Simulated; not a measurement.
# Tl: one candidate of a structure search, part 2 of 2

Aim: relax a trial structure of Tl and see where it ends.

DFT PBE, scalar-relativistic, plane waves, PAW. The steps go on from the part before.

## 4. Final relaxation

The end of the coarse run is made exact in the group found at a tolerance of 0.06 Å and reduced to its primitive cell.

Contents of input.yaml:

```yaml
crystal:
  lattice:
    - [0.0, 4.6577519764, 4.6577519764]
    - [4.6577519764, 0.0, 4.6577519764]
    - [4.6577519764, 4.6577519764, 0.0]
  atoms:
    - { symbol: Tl, position: [0.125, 0.125, 0.125] }
    - { symbol: Tl, position: [0.125, 0.125, 0.625] }
    - { symbol: Tl, position: [0.125, 0.625, 0.125] }
    - { symbol: Tl, position: [0.625, 0.125, 0.125] }
basis:
  ecutwfc: 420
kpoints:
  mp_grid: { grid: [10, 10, 10] }
hamiltonian:
  xc: pbe
scf:
  occupations: { method: gaussian, width: 0.1 }
output:
  forces: true
  stress: true
  eigenvalues: true
  write_density: true
  write_potential: true
  elf: true
  volumetric_format: npy
relax:
  adjacent_minimum: "off"
  f_tol: 0.01
  max_steps: 80
  cell: { stress_tol: 0.05 }
```

On the command line:

```sh
> dft run input.yaml --threads 1 --pin off --max-ram 2560MiB --backend cpu --events-out ev --progress --plain --runs-dir out
```

What it wrote:

```text
Warning: RAYON_NUM_THREADS=1 ignored (pool sized by the plan → 1); use --threads N
Engine: dft, aarch64-unknown-linux-gnu
Pseudopotentials: kind: paw
Pseudopotential: Tl, paw, valence charge 13, recommended cutoff 420 eV (normal), Tl.paw
Functional definition: PBE
  parameter kappa = 0.804
  parameter beta = 0.06672455060314922
  exchange = pbe_x(kappa = kappa, mu = beta*pi^2/3)
  correlation = pbe_c(beta = beta)
Crystal: 4 atoms, lattice volume = 202.097 Å³
Basis set: ecut = 420 eV, 3839 PW (Γ), exchange–correlation on 90×90×90 points (8 copies of the dense FFT grid, shifted against one another)
Bands: 32, of which v1, the nominal top of the filled ones, is band 26 counted from 1 (25 counted from 0)
Symmetry: 48 space group operations
Space group: Fd-3m (ITA 227), of the structure as read, at distance tolerance 5.9e-5 Å
k-points: 47 of 1000
Non-local potential: Tl, projectors of the file, l = 0: 2, l = 1: 2, l = 2: 2, l = 3: 1
PAW form: soft (Blöchl's): semilocal exchange-correlation on the pseudo side does not see the compensation charge
PAW one-centre angular grid: Tl, 590 points (default); XC on 64 Gauss nodes
Initial density: superposition of atomic densities (neutral atoms: chi_scale 0, normalization atom), corrected by the library's trained network
Initial wavefunctions: pseudopotential atomic-orbital guess
Functional: x = pbe(κ = 0.804, μ = 0.2195149727645171), c = pbe(β = 0.06672455060314922)
SCF iter   1: F=—  HF=-45775.034339 eV  |F-HF|=—  |Δ(HF+E_count)|=         —  Δρ=1.28e-3  dr2=7.56e-3  ethr=1.77e-3  ⟨swp⟩=5.9  Hψ=5993  notcnv=0
preconditioner: auto → LDOS  [metal: Δε(μ)=0.052 eV  Ē_g=11.985 eV  σ=0.100 eV  W_gap=0.29  n_scr=26 (ndim 8)  ℏωp=18.8 eV  f_vac=0.246  D(μ)=4.18/eV (n_scr^D=26)  β→1.0]
SCF iter   2: F=—  HF=-45775.036332 eV  |F-HF|=—  |Δ(HF+E_count)|=   1.99e-3  Δρ=6.25e-4  dr2=1.82e-3  ethr=1.45e-5  ⟨swp⟩=2.0  Hψ=3117  notcnv=0
SCF iter   3: F=—  HF=-45775.036685 eV  |F-HF|=—  |Δ(HF+E_count)|=   3.52e-4  Δρ=5.80e-4  dr2=7.00e-4  ethr=3.50e-6  ⟨swp⟩=2.0  Hψ=2700  notcnv=0
SCF iter   4: F=—  HF=-45775.036537 eV  |F-HF|=—  |Δ(HF+E_count)|=   1.47e-4  Δρ=7.29e-5  dr2=3.04e-5  ethr=1.35e-6  ⟨swp⟩=2.0  Hψ=2694  notcnv=0
SCF iter   5: F=—  HF=-45775.036625 eV  |F-HF|=—  |Δ(HF+E_count)|=   8.73e-5  Δρ=1.24e-5  dr2=3.97e-7  ethr=5.85e-8  ⟨swp⟩=2.3  Hψ=2507  notcnv=0
SCF iter   6: F=-45775.036625 eV  HF=-45775.036625 eV  |F-HF|=1.96e-8  |Δ(HF+E_count)|=   7.25e-7  Δρ=2.10e-6  dr2=8.31e-9  ethr=1.92e-10  ⟨swp⟩=12.3  Hψ=11567  notcnv=0
SCF 1 converged in 6 iterations: F = -45775.036625 eV  dr2 = 8.31e-9
relax step   1: F+E_penalty+E_count = -45775.03662526 eV  Δ(F+E_penalty+E_count) = +0.000e0 eV  max|allowed force component| = 1.599e-28 eV/Å  Δτ_max = 0.0000 Å  P = -0.178 GPa  Ω = 202.097 Å³  (6 SCF iters, dr2 threshold 1.00e-7 eV, accepted)
Crystal: 4 atoms, lattice volume = 200.552 Å³
Initial density: handed on by an earlier stage of this run
Initial wavefunctions: those handed on with the density
iter 1 solved again at ethr=3.64e-8 eV; its pass at ethr=3.10e-3 eV (dr2=1.89e-5 eV) is discarded
SCF iter   1: F=—  HF=-45775.038177 eV  |F-HF|=—  |Δ(HF+E_count)|=         —  Δρ=1.15e-4  dr2=3.36e-5  ethr=3.64e-8  ⟨swp⟩=3.0  Hψ=8536  notcnv=0
preconditioner: auto → LDOS  [metal: Δε(μ)=0.055 eV  Ē_g=12.000 eV  σ=0.100 eV  W_gap=0.30  n_scr=26 (ndim 8)  ℏωp=18.9 eV  f_vac=0.256  D(μ)=4.09/eV (n_scr^D=26)  β→1.0]
SCF iter   2: F=—  HF=-45775.038178 eV  |F-HF|=—  |Δ(HF+E_count)|=   1.09e-6  Δρ=7.75e-5  dr2=1.27e-5  ethr=3.64e-8  ⟨swp⟩=2.0  Hψ=2748  notcnv=0
SCF iter   3: F=—  HF=-45775.038175 eV  |F-HF|=—  |Δ(HF+E_count)|=   2.82e-6  Δρ=2.30e-5  dr2=1.55e-6  ethr=2.45e-8  ⟨swp⟩=2.0  Hψ=2744  notcnv=0
SCF iter   4: F=—  HF=-45775.038176 eV  |F-HF|=—  |Δ(HF+E_count)|=   2.42e-7  Δρ=6.14e-6  dr2=1.97e-7  ethr=2.98e-9  ⟨swp⟩=2.0  Hψ=2743  notcnv=0
SCF iter   5: F=-45775.038176 eV  HF=-45775.038176 eV  |F-HF|=2.73e-9  |Δ(HF+E_count)|=   1.07e-7  Δρ=1.02e-6  dr2=7.20e-9  ethr=1.52e-10  ⟨swp⟩=8.9  Hψ=9767  notcnv=0
SCF 2 converged in 5 iterations: F = -45775.038176 eV  dr2 = 7.20e-9
relax step   2: F+E_penalty+E_count = -45775.03817580 eV  Δ(F+E_penalty+E_count) = -1.551e-3 eV  max|allowed force component| = 2.019e-28 eV/Å  Δτ_max = 0.0000 Å  P = -0.092 GPa  Ω = 200.552 Å³  energy of the carried Pulay correction = +2.464e-4 eV  (5 SCF iters, dr2 threshold 7.90e-8 eV, accepted)
Crystal: 4 atoms, lattice volume = 198.920 Å³
iter 1 solved again at ethr=4.28e-8 eV; its pass at ethr=3.10e-3 eV (dr2=2.23e-5 eV) is discarded
SCF iter   1: F=—  HF=-45775.038830 eV  |F-HF|=—  |Δ(HF+E_count)|=         —  Δρ=1.25e-4  dr2=3.89e-5  ethr=4.28e-8  ⟨swp⟩=3.0  Hψ=8579  notcnv=0
preconditioner: auto → LDOS  [metal: Δε(μ)=0.053 eV  Ē_g=12.019 eV  σ=0.100 eV  W_gap=0.29  n_scr=26 (ndim 8)  ℏωp=19.0 eV  f_vac=0.255  D(μ)=4.01/eV (n_scr^D=14)  β→1.0]
SCF iter   2: F=—  HF=-45775.038830 eV  |F-HF|=—  |Δ(HF+E_count)|=   3.05e-8  Δρ=8.37e-5  dr2=1.47e-5  ethr=4.28e-8  ⟨swp⟩=2.0  Hψ=2748  notcnv=0
SCF iter   3: F=—  HF=-45775.038896 eV  |F-HF|=—  |Δ(HF+E_count)|=   6.63e-5  Δρ=2.49e-5  dr2=1.78e-6  ethr=2.82e-8  ⟨swp⟩=2.0  Hψ=2744  notcnv=0
SCF iter   4: F=—  HF=-45775.038897 eV  |F-HF|=—  |Δ(HF+E_count)|=   2.59e-7  Δρ=6.60e-6  dr2=2.21e-7  ethr=3.42e-9  ⟨swp⟩=2.0  Hψ=2743  notcnv=0
SCF iter   5: F=-45775.038897 eV  HF=-45775.038897 eV  |F-HF|=2.98e-9  |Δ(HF+E_count)|=   1.18e-7  Δρ=1.10e-6  dr2=8.15e-9  ethr=4.08e-11  ⟨swp⟩=6.7  Hψ=10164  notcnv=0
SCF 3 converged in 5 iterations: F = -45775.038897 eV  dr2 = 8.15e-9
relax step   3: F+E_penalty+E_count = -45775.03889674 eV  Δ(F+E_penalty+E_count) = -7.209e-4 eV  max|allowed force component| = 6.732e-29 eV/Å  Δτ_max = 0.0000 Å  P = +0.003 GPa  Ω = 198.920 Å³  energy of the carried Pulay correction = +5.105e-4 eV  (5 SCF iters, dr2 threshold 2.12e-8 eV, accepted)
Initial wavefunctions: pseudopotential atomic-orbital guess (no wavefunctions were taken with the density)
iter 1 solved again at ethr=4.31e-8 eV; its pass at ethr=3.10e-3 eV (dr2=2.24e-5 eV) is discarded
SCF iter   1: F=—  HF=-45775.038326 eV  |F-HF|=—  |Δ(HF+E_count)|=         —  Δρ=2.15e-5  dr2=1.79e-7  ethr=4.31e-8  ⟨swp⟩=4.4  Hψ=11313  notcnv=0
preconditioner: auto → LDOS  [metal: Δε(μ)=0.053 eV  Ē_g=12.022 eV  σ=0.100 eV  W_gap=0.29  n_scr=26 (ndim 8)  ℏωp=19.0 eV  f_vac=0.256  D(μ)=4.01/eV (n_scr^D=14)  β→1.0]
SCF iter   2: F=—  HF=-45775.038389 eV  |F-HF|=—  |Δ(HF+E_count)|=   6.27e-5  Δρ=6.81e-6  dr2=7.25e-8  ethr=3.45e-10  ⟨swp⟩=2.0  Hψ=2744  notcnv=0
SCF iter   3: F=—  HF=-45775.038389 eV  |F-HF|=—  |Δ(HF+E_count)|=   3.02e-8  Δρ=1.40e-6  dr2=4.38e-9  ethr=1.40e-10  ⟨swp⟩=2.0  Hψ=2690  notcnv=0
SCF iter   4: F=—  HF=-45775.038389 eV  |F-HF|=—  |Δ(HF+E_count)|=  1.89e-10  Δρ=2.76e-7  dr2=4.56e-10  ethr=8.42e-12  ⟨swp⟩=2.0  Hψ=2744  notcnv=0
SCF iter   5: F=-45775.038389 eV  HF=-45775.038389 eV  |F-HF|=2.18e-11  |Δ(HF+E_count)|=  1.89e-10  Δρ=6.69e-8  dr2=3.00e-11  ethr=1.00e-12  ⟨swp⟩=5.0  Hψ=7542  notcnv=0
SCF 4 converged in 5 iterations: F = -45775.038389 eV  dr2 = 3.00e-11
relax step   4: F+E_penalty+E_count = -45775.03838879 eV  Δ(F+E_penalty+E_count) = +5.080e-4 eV  max|allowed force component| = 7.573e-29 eV/Å  Δτ_max = 0.0000 Å  P = +0.003 GPa  Ω = 198.920 Å³  stress off target by 3.28e-3 GPa  SCF on the basis re-selected at this cell (its energy is not comparable with the rows above)  (5 SCF iters)
basis re-selected at this cell: Δ(F+E_penalty+E_count) = +5.080e-4 eV, ΔP = -0.000 GPa vs the last step (what re-selecting the basis moved, of the pressure what is left beyond the Pulay correction that the steps carried, after the strain that the cell walked since its last selection, with what the two solves' SCF thresholds leave and, on support functions, any second-order correction that the steps lacked; it is no measure of the basis error at this ecutwfc). This SCF's stress stands 3.28e-3 GPa from its target on what of the cell is left free (relax.cell.stress_tol is 5.00e-2 GPa) and its largest allowed force component is 7.57e-29 eV/Å (relax.f_tol is 1.00e-2 eV/Å): within both
SCF converged after 5 iterations
Free energy (F): -45775.038389 eV
Harris-Foulkes:  -45775.038389 eV  (|F-HF|=2.18e-11)
Internal energy: -45775.018348 eV  (E = F + TS)
E sigma→0 (E₀):  -45775.028369 eV
Entropy (-TS):   -0.020040 eV (-5.010 meV/atom)
Fermi energy:    4.569791 eV
--- Per-component energies (eV) ---
  E_band       = -277.777050
  E_kinetic    = 1332.132197
  E_local      = -5722.899439  (includes V_loc(G=0)·N_el)
  E_nonlocal   = 1268.411608
  E_hartree    = 2250.282098
  E_xc         = -919.917902
  E_vxc        = -564.382153  (∫ρ·V_xc dr)
  E_paw        = -40656.996822  (= ΣΔE_a)
  E_vpaw       = -1091.603193  (= ΣTr[D̂ρ^β])
  E_aug_tail   = 0.000133  (compensation charges beyond the density's cutoff)
  E_ewald      = -3326.030222
  E_smearing   = -0.020040  (= −TS)
  E_closure    = -0.000000  (closes the sum)
  Σ components = -45775.038389   (vs F -45775.038389, Δ=0.00e0)
--- Forces (eV/Å), atoms counted from 1 ---
  atom   1  Tl     0.00000000    -0.00000000     0.00000000
  atom   2  Tl     0.00000000     0.00000000     0.00000000
  atom   3  Tl     0.00000000    -0.00000000     0.00000000
  atom   4  Tl     0.00000000     0.00000000     0.00000000
  max |Σ_I F_I| component: 3.03e-28 eV/Å
--- Stress (GPa, compression-positive) ---
        0.003277      -0.000000      -0.000000
       -0.000000       0.003277      -0.000000
       -0.000000      -0.000000       0.003277
  P = ⅓ Tr σ = 0.0033 GPa (0.033 kbar)
--- Band table (eV; the first three rows and the last of 47) ---
  k-point 0: bands = ["-7.7003", "-7.4445", "-7.4445", "-7.4445", "-7.4138", "-7.4138", "-7.1726", "-7.1726", "-7.1726", "-6.9327", "-6.9327", "-6.9327", "-6.8937", "-6.8937", "-6.7812", "-6.7812", "-6.7812", "-6.5685", "-6.5685", "-6.5685", "-4.0884", "0.3321", "0.3321", "0.3321", "1.8754", "3.9203", "3.9203", "3.9203", "5.4846", "5.4846", "7.6115", "9.9460"]
  k-point 1: bands = ["-7.6846", "-7.4396", "-7.4347", "-7.4347", "-7.4038", "-7.4038", "-7.1719", "-7.1676", "-7.1676", "-6.9367", "-6.9367", "-6.9328", "-6.8970", "-6.8970", "-6.7984", "-6.7822", "-6.7822", "-6.5885", "-6.5885", "-6.5685", "-4.0513", "-0.0567", "0.2980", "0.2980", "2.2308", "4.0027", "4.0088", "4.0088", "5.4987", "5.4987", "7.7512", "9.6582"]
  k-point 2: bands = ["-7.6433", "-7.4228", "-7.4223", "-7.4223", "-7.3593", "-7.3593", "-7.1702", "-7.1529", "-7.1529", "-6.9510", "-6.9510", "-6.9331", "-6.9040", "-6.9040", "-6.8480", "-6.7861", "-6.7861", "-6.6444", "-6.6444", "-6.5685", "-3.9419", "-0.7366", "0.2148", "0.2148", "2.6950", "4.2126", "4.2126", "4.3801", "5.5983", "5.5983", "8.1257", "9.3228"]
  k-point 46: bands = ["-7.3707", "-7.3707", "-7.3084", "-7.3084", "-7.1550", "-7.1550", "-7.1344", "-7.1344", "-7.0609", "-7.0609", "-7.0076", "-7.0076", "-6.9974", "-6.9974", "-6.9270", "-6.9270", "-6.8096", "-6.8096", "-6.7598", "-6.7598", "-2.8068", "-2.8068", "-0.3794", "-0.3794", "4.4557", "4.4557", "5.2667", "5.2667", "7.1922", "7.1922", "7.6330", "7.6330"]
--- Relaxed structure (3 steps of the walk, 3 accepted, 1 SCFs on fresh bases) ---
  F+E_penalty+E_count = -45775.03838879 eV   max|allowed force component| = 7.573e-29 eV/Å   (the final SCF, on the basis selected at the relaxed cell)
  cell:  # Å, volume = 198.9195 Å³
    - [-2.5604244465300343e-33, 4.633215307698693, 4.633215307698693]
    - [4.633215307698693, -3.1623152679158256e-33, 4.633215307698693]
    - [4.633215307698693, 4.633215307698693, -9.585668636884828e-34]
  atoms:
    - { symbol: Tl, position: [0.12499999999999999, 0.12499999999999999, 0.12499999999999999] }
    - { symbol: Tl, position: [0.12499999999999999, 0.12499999999999999, 0.625] }
    - { symbol: Tl, position: [0.125, 0.625, 0.125] }
    - { symbol: Tl, position: [0.625, 0.125, 0.125] }
```

It took 67 s on 1 thread of Arm Neoverse V1, shared host; peak memory 0.54 GiB.

The steps of the relaxation:

| step | energy from step 1 (eV/cell) | largest force component (eV/Å) | pressure (GPa) | volume (Å³) |
| --- | --- | --- | --- | --- |
| 1 | 0.0000 | 0.0000 | -0.18 | 202.10 |
| 2 | -0.0016 | 0.0000 | -0.09 | 200.55 |
| 3 | -0.0023 | 0.0000 | 0.00 | 198.92 |
| 4 | -0.0018 | 0.0000 | 0.00 | 198.92 |

Step 1 is the start. Step 4 repeats the geometry before it on a plane-wave basis chosen anew for that cell, so its energy need not be comparable with the rows above.

Lengths and angles in the start's conventional setting:

|  | before | after | change |
| --- | --- | --- | --- |
| a (Å) | 9.316 | 9.266 | -0.5 % |
| b (Å) | 9.316 | 9.266 | -0.5 % |
| c (Å) | 9.316 | 9.266 | -0.5 % |
| volume (Å³/atom) | 50.52 | 49.73 | -1.6 % |
| shortest distance (Å) | 3.294 | 3.276 | -0.5 % |
| space group (0.01 Å) | Fd-3m | Fd-3m | same |

The run keeps the 48 symmetry operations of the start, so it could not have lowered the symmetry.

The maps below are laid out on this run's own conventional cell (a, b, c = 9.266, 9.266, 9.266 Å).

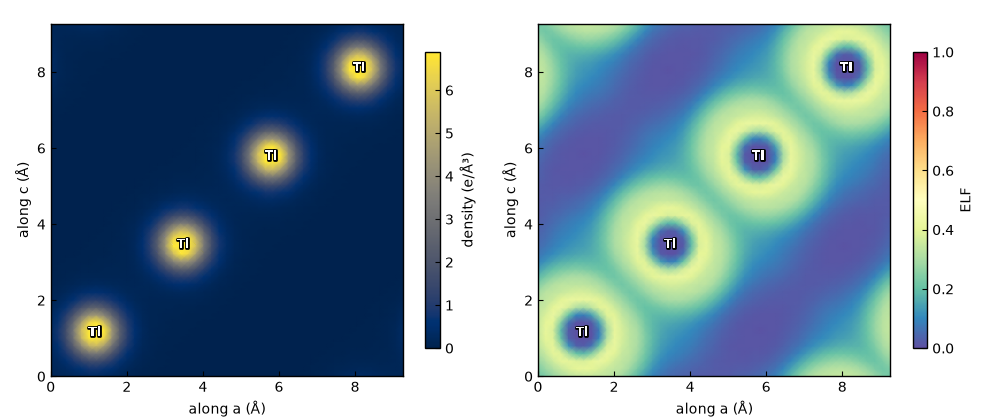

Density (left) and ELF (right) in a lattice plane of the grid's cell (edges 9.27 and 9.27 Å, at 0.125 of the third edge), which holds Tl. Only atoms in the plane are labelled; the density scale stops at 6.89 e/Å³. Both are smooth fields of the valence electrons: close to the nuclei they are not physical.

## 5. Changing settings: mixing.algorithm anderson, mixing.beta 0.3, mixing.ndim 8, accuracy low

Contents of input.yaml:

```yaml
crystal:
  lattice:
    - [0.0, 4.6332153077, 4.6332153077]
    - [4.6332153077, 0.0, 4.6332153077]
    - [4.6332153077, 4.6332153077, 0.0]
  atoms:
    - { symbol: Tl, position: [0.125, 0.125, 0.125] }
    - { symbol: Tl, position: [0.125, 0.125, 0.625] }
    - { symbol: Tl, position: [0.125, 0.625, 0.125] }
    - { symbol: Tl, position: [0.625, 0.125, 0.125] }
basis:
  ecutwfc: 420
kpoints:
  mp_grid: { grid: [10, 10, 10] }
hamiltonian:
  xc: pbe
scf:
  occupations: { method: gaussian, width: 0.1 }
  mixing: { algorithm: anderson, beta: 0.3, ndim: 8 }
output:
  forces: true
  eigenvalues: true
  stress: true
accuracy: low
```

On the command line:

```sh
> dft run input.yaml --threads 1 --pin off --max-ram 2560MiB --backend cpu --events-out ev --progress --plain --runs-dir out
```

What it wrote, cut to the lines that bear on the results:

```text
Warning: RAYON_NUM_THREADS=1 ignored (pool sized by the plan → 1); use --threads N
[...]
[... 3 set-up lines as earlier in the session ...]
[...]
Crystal: 4 atoms, lattice volume = 198.920 Å³
Basis set: ecut = 420 eV, 3839 PW (Γ), exchange–correlation on 90×90×90 points (8 copies of the dense FFT grid, shifted against one another)
Bands: 32, of which v1, the nominal top of the filled ones, is band 26 counted from 1 (25 counted from 0)
[... 1 set-up line as earlier in the session ...]
Space group: Fd-3m (ITA 227), of the structure as read, at distance tolerance 5.8e-5 Å
k-points: 47 of 1000
[...]
SCF iter   1: F=—  HF=-45775.036420 eV  |F-HF|=—  |Δ(HF+E_count)|=         —  Δρ=1.32e-3  dr2=7.63e-3  ethr=1.77e-3  ⟨swp⟩=5.9  Hψ=5871  notcnv=0
[...]
SCF iter   8: F=-45775.038389 eV  HF=-45775.038389 eV  |F-HF|=1.96e-8  |Δ(HF+E_count)|=   3.79e-7  Δρ=4.50e-6  dr2=5.23e-8  ethr=1.92e-10  ⟨swp⟩=8.7  Hψ=6720  notcnv=0
[...]
SCF converged after 8 iterations
Stability not checked: this state was not tested for a lower state beside it, because the mixer in use, unlike msr1, does not test its closes by its own steps (another_mixer; see scf.mixing.algorithm and scf.lower_state_search)
Free energy (F): -45775.038389 eV
[...]
E sigma→0 (E₀):  -45775.028369 eV
Entropy (-TS):   -0.020040 eV (-5.010 meV/atom)
Fermi energy:    4.569830 eV
[...]
--- Forces (eV/Å), atoms counted from 1 ---
  atom   1  Tl     0.00000000    -0.00000000    -0.00000000
  atom   2  Tl     0.00000000    -0.00000000    -0.00000000
  atom   3  Tl     0.00000000    -0.00000000    -0.00000000
  atom   4  Tl     0.00000000    -0.00000000     0.00000000
[...]
--- Stress (GPa, compression-positive) ---
        0.003235       0.000000      -0.000000
        0.000000       0.003235      -0.000000
       -0.000000      -0.000000       0.003235
  P = ⅓ Tr σ = 0.0032 GPa (0.032 kbar)
--- Band table (eV; the first three rows and the last of 47) ---
[...]
```

It took 16 s on 1 thread of Arm Neoverse V1, shared host; peak memory 0.51 GiB.

```tsv
run	ending	energy change	pressure (GPa)	gap (eV)	force (eV/Å)	cycles	time
step 4	converged	0	0.0	0.00	0.00	-	67 s
variant	converged	0.0 meV/atom	0.0	0.00	0.00	8	16 s
```

The changed mixing doesn't alter the result here (within 0.5 meV/atom).

## 6. Outcome

What follows sums up all 2 parts. Changes of volume or cell count from the first structure of part 1.

```
                              quantity                                                                      value
symmetry at the end (tolerance 0.05 Å)                                                space group Fd-3m (No. 227)
                     conventional cell  a = 9.266 Å, b = 9.266 Å, c = 9.266 Å, α = 90.00°, β = 90.00°, γ = 90.00°
                                volume                                                              49.73 Å³/atom
        energy over the standard state                                                              +0.39 eV/atom
                       gap on the mesh                                                               none (metal)
```

In words: The space group Fd-3m (No. 227) is kept, and the volume per atom grows by 74.7 % from the first guess. It lies above the element's standard state, so it is metastable at best. No finished test with a distortion of lower symmetry is shown, so the end may be a saddle point. Spin-orbit coupling is left out for Tl.
